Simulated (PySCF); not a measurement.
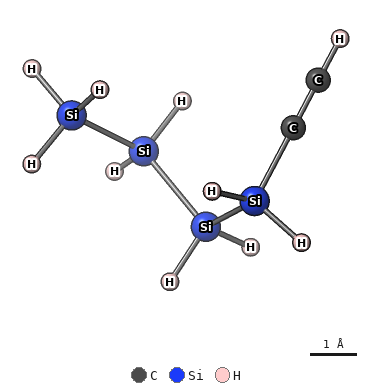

Starting structure of C2H10Si4. Style: ball-and-stick. Shown at a tilt.

The start comes from GFN2-xTB.

These are results of PySCF 2.14.0, density-fitted response routines, PBE0-D3(BJ)/def2-SVP geometry optimisation, gas phase, not measurements.

```xyz
16

C     3.1518    0.5303   -1.2450
C     2.5677    0.4512   -0.1969
Si    1.6492    0.3008    1.4029
Si   -0.0043   -1.3057    1.1529
Si   -1.3778   -0.9779   -0.6934
Si   -2.3891    1.0985   -0.8001
H     3.6697    0.6030   -2.1586
H     2.6772    0.0477    2.4222
H     1.0975    1.6387    1.6687
H    -0.8178   -1.3126    2.3832
H     0.6076   -2.6448    1.1543
H    -2.3984   -2.0372   -0.7729
H    -0.5717   -1.1975   -1.9061
H    -3.2117    1.3542    0.3866
H    -1.3885    2.1676   -0.8546
H    -3.2690    1.2928   -1.9545
```

Q: Predict the outcome.

A: The atom that moves furthest after the best rigid fit is H7 (0.70 Å). By element the largest moves are H 0.70 Å, C 0.54 Å, Si 0.41 Å. Among the contacts that change: Si5–Si6 2.312 → 2.345 Å, Si6–H16 1.464 → 1.495 Å, Si3–Si4 2.319 → 2.348 Å, Si3–H8 1.470 → 1.493 Å. Among the angles between lasting bonds that change: Si3–Si4–Si5 114.2° → 106.1°, Si4–Si5–Si6 114.9° → 108.2°, H12–Si5–H13 103.2° → 108.6°. Over 8 geometry steps the energy falls by 5.00 kcal/mol. The largest force component goes from 1.5 to 0.015 eV/Å.

Final geometry:

```xyz
16

C     2.6409    0.6351   -1.3971
C     2.2154    0.5553   -0.2591
Si    1.4823    0.3609    1.4124
Si   -0.0436   -1.4176    1.2671
Si   -1.2359   -1.0906   -0.7248
Si   -1.9801    1.1324   -0.7768
H     3.0261    0.7142   -2.3983
H     2.5651    0.1273    2.4137
H     0.7528    1.6160    1.7688
H    -0.9734   -1.3817    2.4408
H     0.6801   -2.7278    1.2683
H    -2.3988   -2.0301   -0.8132
H    -0.3261   -1.3477   -1.8844
H    -2.8088    1.4100    0.4376
H    -0.8000    2.0499   -0.7712
H    -2.8036    1.4033   -1.9953
```

After the run, drawn alike:

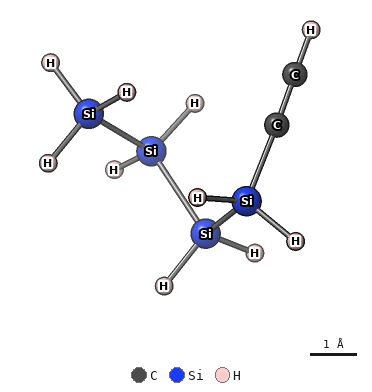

Time and hardware: the PBE0-D3(BJ)/def2-SVP geometry optimisation behind this (16 atoms in its input) took 2.6 min (wall time) on one thread (processor not recorded).
